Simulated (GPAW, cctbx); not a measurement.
# YAs: does the functional change the density? PBE, LDA, revPBE and r²SCAN

YAs in the cubic space group Fm3̄m; a = 5.822 Å. The same cell was run with PBE, LDA, revPBE and r²SCAN in GPAW, and the bars show how far three structure factors of the conventional cell lie from those by PBE. The cell and the atoms were relaxed with PBE first. Core electrons are frozen as in free atoms, for r²SCAN as in those by PBE.

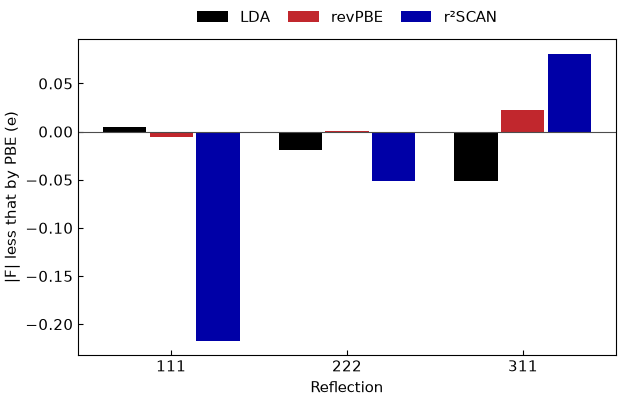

| functional | F(111) (e) | F(222) (e) | F(311) (e) |
| --- | --- | --- | --- |
| PBE | 17.576 | 196.901 | 16.164 |
| LDA | 17.581 | 196.882 | 16.113 |
| revPBE | 17.570 | 196.902 | 16.186 |
| r²SCAN | 17.359 | 196.850 | 16.245 |

The largest difference is −0.217 e, by r²SCAN on 111. For comparison, bonding itself changes |F| of 111 by −0.814 e with PBE, so the functional matters on that scale. Whether YAs takes this structure at room conditions isn't tested here.

Unless a measurement is named, the values are calculated.

Wall times of the underlying runs (YAs), on shared hosts:

| program | run | level | atoms | k-mesh | cutoff | hardware | runs | wall time |
| --- | --- | --- | --- | --- | --- | --- | --- | --- |
| GPAW | SCF and density | PBE | 2 | 7×7×7 | 450 eV | 4 MPI ranks of Arm Neoverse N1 | 1 | 8.8 s |
| cctbx | structure factors | – | – | – | – | 1 thread of Arm Neoverse N1 | 4 | 0.37 to 0.43 s each |
| GPAW | SCF and density | LDA | 2 | 7×7×7 | 450 eV | 4 MPI ranks of Arm Neoverse N1 | 1 | 8 s |
| GPAW | SCF and density | revPBE | 2 | 7×7×7 | 450 eV | 4 MPI ranks of Arm Neoverse N1 | 1 | 9.1 s |
| GPAW | SCF and density | r2SCAN | 2 | 7×7×7 | 450 eV | 4 MPI ranks of Arm Neoverse N1 | 1 | 22 s |

Each time is that of one step. Some steps read the files of earlier runs, which need not all be listed here.
